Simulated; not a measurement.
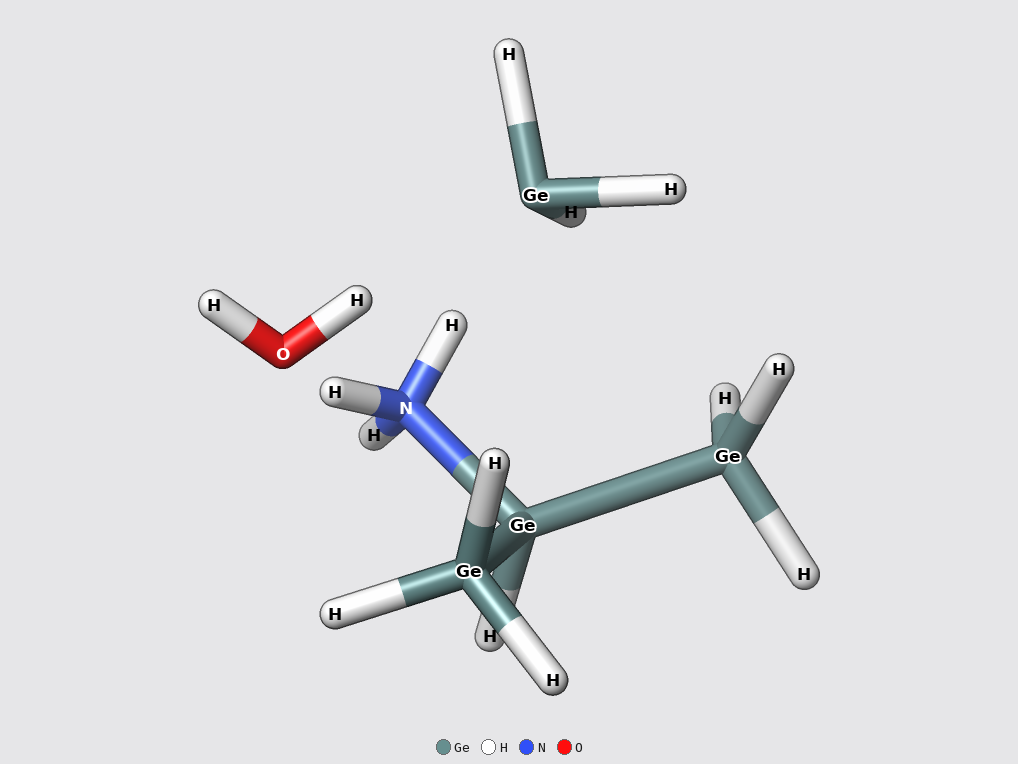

The picture shows the input geometry.

Input file:

```yaml
crystal:
  periodic: [false, false, false]
  atoms:
    - {symbol: Ge, position_ang: [-1.449846, 0.051521, 0.089087]}
    - {symbol: Ge, position_ang: [2.172165, -0.427202, -0.787654]}
    - {symbol: Ge, position_ang: [-0.880778, -0.709870, 2.322924]}
    - {symbol: Ge, position_ang: [-1.427183, -1.495243, -1.784804]}
    - {symbol: H, position_ang: [-2.823373, 0.771101, 0.130626]}
    - {symbol: H, position_ang: [0.206724, 1.926757, 0.388772]}
    - {symbol: N, position_ang: [-0.365399, 1.625338, -0.429283]}
    - {symbol: H, position_ang: [1.728859, 0.861751, 1.101990]}
    - {symbol: O, position_ang: [1.318422, 1.578929, 1.677478]}
    - {symbol: H, position_ang: [2.140816, -1.947403, -1.171515]}
    - {symbol: H, position_ang: [1.308012, 0.076383, -2.064192]}
    - {symbol: H, position_ang: [3.563454, -0.036117, -1.401083]}
    - {symbol: H, position_ang: [-0.989487, 0.459291, 3.306617]}
    - {symbol: H, position_ang: [-1.990591, -1.735114, 2.639611]}
    - {symbol: H, position_ang: [0.487842, -1.381491, 2.353340]}
    - {symbol: H, position_ang: [-2.775457, -2.234360, -1.683818]}
    - {symbol: H, position_ang: [-0.264340, -2.477889, -1.694873]}
    - {symbol: H, position_ang: [-1.400989, -0.685084, -3.087423]}
    - {symbol: H, position_ang: [-0.923817, 2.389036, -0.797334]}
    - {symbol: H, position_ang: [0.316652, 1.289574, -1.129275]}
    - {symbol: H, position_ang: [2.048311, 2.099989, 2.020910]}
basis:
  gaussian: {orbitals: def2-SVP}
hamiltonian: {xc: r2scan, dispersion: d4}
neb:
  images: 3
  climbing: immediate
  max_iterations: 60
  initial_path: idpp
  final_atoms:
    - {symbol: Ge, position_ang: [-1.611534, 0.311803, -0.034256]}
    - {symbol: Ge, position_ang: [2.908806, -0.662031, -0.601854]}
    - {symbol: Ge, position_ang: [-0.709628, -0.805117, 1.927683]}
    - {symbol: Ge, position_ang: [-2.084558, -1.263443, -1.831157]}
    - {symbol: H, position_ang: [-2.911065, 1.064621, 0.324680]}
    - {symbol: H, position_ang: [0.460567, 2.102944, 1.002831]}
    - {symbol: N, position_ang: [-0.446251, 1.672828, -0.593351]}
    - {symbol: H, position_ang: [2.986713, 0.525442, 0.360028]}
    - {symbol: O, position_ang: [0.937724, 1.976726, 1.848130]}
    - {symbol: H, position_ang: [3.047801, -1.986864, 0.157159]}
    - {symbol: H, position_ang: [1.543718, -0.651057, -1.316296]}
    - {symbol: H, position_ang: [4.008095, -0.564504, -1.670041]}
    - {symbol: H, position_ang: [-0.960094, -0.005231, 3.210189]}
    - {symbol: H, position_ang: [-1.466580, -2.147487, 2.035454]}
    - {symbol: H, position_ang: [0.781371, -1.112444, 1.754240]}
    - {symbol: H, position_ang: [-3.167671, -2.268210, -1.402631]}
    - {symbol: H, position_ang: [-0.812356, -2.045562, -2.200434]}
    - {symbol: H, position_ang: [-2.573615, -0.519922, -3.088058]}
    - {symbol: H, position_ang: [-0.920750, 2.366888, -1.157472]}
    - {symbol: H, position_ang: [0.326209, 1.311596, -1.140563]}
    - {symbol: H, position_ang: [0.663099, 2.698928, 2.415819]}
```

It was started with:

```sh
dft run in.yaml --threads 11 --pin off --events-out ev --progress --plain --max-ram 174080MiB --backend cuda --devices 0, --max-vram 75GiB
```

Result (its end):

```
mean field -229819.87094691 eV, -8445.7244797954 hartree, gradient 7.7e-7 eV, S^2 0.000000; 0 other end points of the search recorded, 0 dependent functions left out
the calculation of the forces begins
reference -229819.87096253 eV, -8445.7244803694 hartree; 79, 79 occupied and 152, 152 virtual orbitals, 2589 factors
these checks for a lower state are left out or cut short: stability, starts, cluster_reference, orbital_swaps, neighbouring_geometries, increment
2589 factors; their error is unknown
mean field -229819.94436754 eV, -8445.7271779538 hartree, gradient 2.8e-6 eV, S^2 0.000000; 0 other end points of the search recorded, 0 dependent functions left out
the calculation of the forces begins
reference -229819.94438330 eV, -8445.7271785330 hartree; 79, 79 occupied and 152, 152 virtual orbitals, 2589 factors
these checks for a lower state are left out or cut short: stability, starts, cluster_reference, orbital_swaps, neighbouring_geometries, increment
2589 factors; their error is unknown
mean field -229820.70957425 eV, -8445.7552987817 hartree, gradient 2.1e-6 eV, S^2 0.000000; 0 other end points of the search recorded, 0 dependent functions left out
the calculation of the forces begins
reference -229820.70959029 eV, -8445.7552993712 hartree; 79, 79 occupied and 152, 152 virtual orbitals, 2589 factors
these checks for a lower state are left out or cut short: stability, starts, cluster_reference, orbital_swaps, neighbouring_geometries, increment
2589 factors; their error is unknown
mean field -229819.87910280 eV, -8445.7247795190 hartree, gradient 2.7e-6 eV, S^2 0.000000; 0 other end points of the search recorded, 0 dependent functions left out
the calculation of the forces begins
reference -229819.87911850 eV, -8445.7247800958 hartree; 79, 79 occupied and 152, 152 virtual orbitals, 2589 factors
NEB iter  12: max|band force component| = 3.735e-2 eV/Å  barrier→ = 0.0720 eV  barrier← = 1.0514 eV  CI = image 1  CI's point: of a kind that is not told: the force calls were inconclusive, a negative curvature could not be distinguished from the path's own, the only one lies far off the path, or fixed occupations may fill a level only in part  Δτ_max = 0.0000 Å  (809 SCF iters)
Total energy: -229820.03242409 eV, -8445.7304139723 hartree
Atom 0 at    -1.567102     0.155534     0.053902 Å, force    -0.002374    -0.011101     0.000321 eV/Å
Atom 1 at     2.385546    -0.393043    -0.731510 Å, force    -0.003065     0.000031     0.007014 eV/Å
Atom 2 at    -1.008306    -0.687082     2.259074 Å, force     0.001351    -0.000483    -0.000037 eV/Å
Atom 3 at    -1.455385    -1.418223    -1.789846 Å, force    -0.001576     0.001582     0.000088 eV/Å
Atom 4 at    -2.940182     0.863364     0.071995 Å, force    -0.001007    -0.000866     0.000579 eV/Å
Atom 5 at     0.398431     1.721216     0.595545 Å, force     0.002382    -0.024514    -0.017468 eV/Å
Atom 6 at    -0.384078     1.663072    -0.323306 Å, force     0.001561     0.036994     0.006314 eV/Å
Atom 7 at     1.800041     0.636096     0.798856 Å, force     0.015558     0.018576     0.003244 eV/Å
Atom 8 at     1.249675     1.391114     1.526652 Å, force    -0.007182    -0.003848     0.016745 eV/Å
Atom 9 at     2.288977    -1.948642    -0.813264 Å, force     0.000435    -0.001413    -0.003242 eV/Å
Atom 10 at     1.487857    -0.032195    -1.995546 Å, force    -0.002651    -0.000396    -0.003099 eV/Å
Atom 11 at     3.787939    -0.134131    -1.363055 Å, force    -0.002595     0.001493    -0.001343 eV/Å
Atom 12 at    -1.061020     0.441977     3.291856 Å, force    -0.002722     0.002482    -0.001134 eV/Å
Atom 13 at    -2.123040    -1.705066     2.576057 Å, force     0.000471    -0.001885     0.002281 eV/Å
Atom 14 at     0.345569    -1.391414     2.243523 Å, force    -0.001446     0.001307     0.001766 eV/Å
Atom 15 at    -2.789748    -2.184318    -1.766459 Å, force    -0.001565     0.001037    -0.002713 eV/Å
Atom 16 at    -0.286884    -2.385520    -1.617267 Å, force    -0.001718    -0.002792     0.000010 eV/Å
Atom 17 at    -1.346004    -0.645052    -3.110785 Å, force     0.002695     0.000833     0.002527 eV/Å
Atom 18 at    -0.894124     2.532341    -0.493627 Å, force    -0.001745    -0.007246    -0.003940 eV/Å
Atom 19 at     0.199703     1.451881    -1.143666 Å, force     0.006028    -0.002807     0.003953 eV/Å
Atom 20 at     1.912133     2.067989     1.730971 Å, force    -0.000833    -0.006986    -0.011864 eV/Å
Dipole moment:    -0.954089     0.839430     0.191505 e Å
```

Self-consistency was reached.

Time and hardware: the run behind this (21 atoms in its input) needed 71 s of wall time on one NVIDIA H100 GPU, with 11 threads of AMD EPYC 7R13. The host was shared, so the time is rough. The program was a development build.
